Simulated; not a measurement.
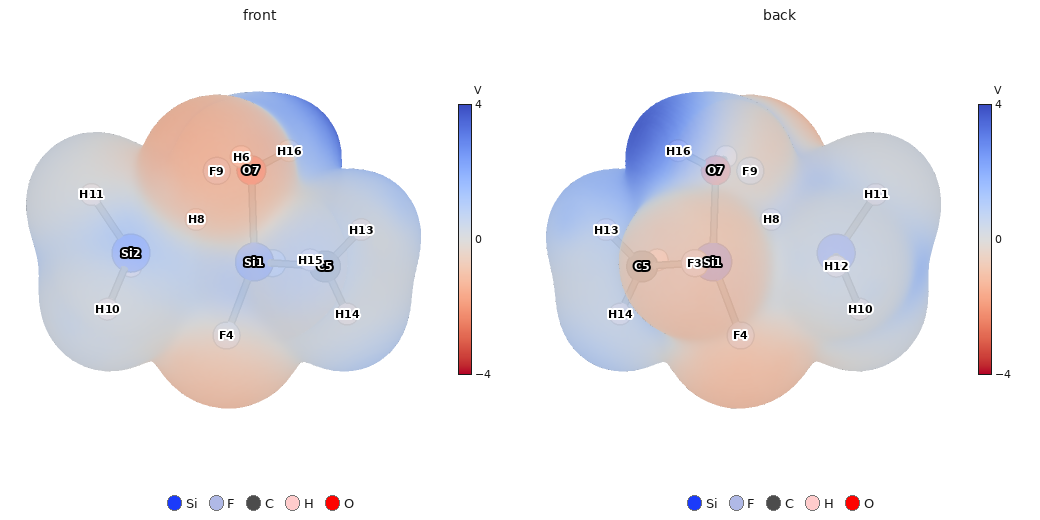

The picture shows: CH5F2OSi···H3Si···H···F. The electrostatic potential painted on the density surface at 0.002 e/bohr³, seen from the front and from behind; the colour scale runs from red (negative) to blue (positive).

A transition-state structure; geometry: PBE0-D4/def2-TZVP.

Theory: RKS PBE0-D4/def2-TZVPP.

```xyz
16

Si   -0.5967    0.4900   -0.3143
Si    1.4710   -0.5851   -1.4744
F    -1.9500    0.3690   -1.1634
F     0.0940    1.6528   -1.2261
C    -0.7925    1.3554    1.3072
H    -0.1404   -1.4241    0.9818
O    -0.9550   -1.2722    0.3075
H     1.0579   -0.5221    0.2294
F     1.0887   -1.1339    1.3638
H     2.5325    0.4138   -1.7134
H     2.0221   -1.9534   -1.3142
H     0.4787   -0.6121   -2.5818
H    -1.5865    0.9181    1.9157
H    -1.0256    2.4055    1.1208
H     0.1340    1.3043    1.8816
H    -1.8324   -1.4061    0.6799
```

**Where is the surface potential most negative and most positive?**

The most negative region (about −1.4 V) lies over F9, the most positive (about +3.4 V) over H16.

Timing: the PBE0-D4/def2-TZVPP run behind this (16 atoms in its input) took 2.3 s of wall time on one NVIDIA H100 GPU, with 4 threads of AMD EPYC 7R13. Command: `dft run in.yaml --threads 4 --pin off --events-out ev --progress --plain --max-ram 46080MiB --backend cuda --devices 0, --max-vram 37GiB`. The host and GPU were shared, and the program was a development build.
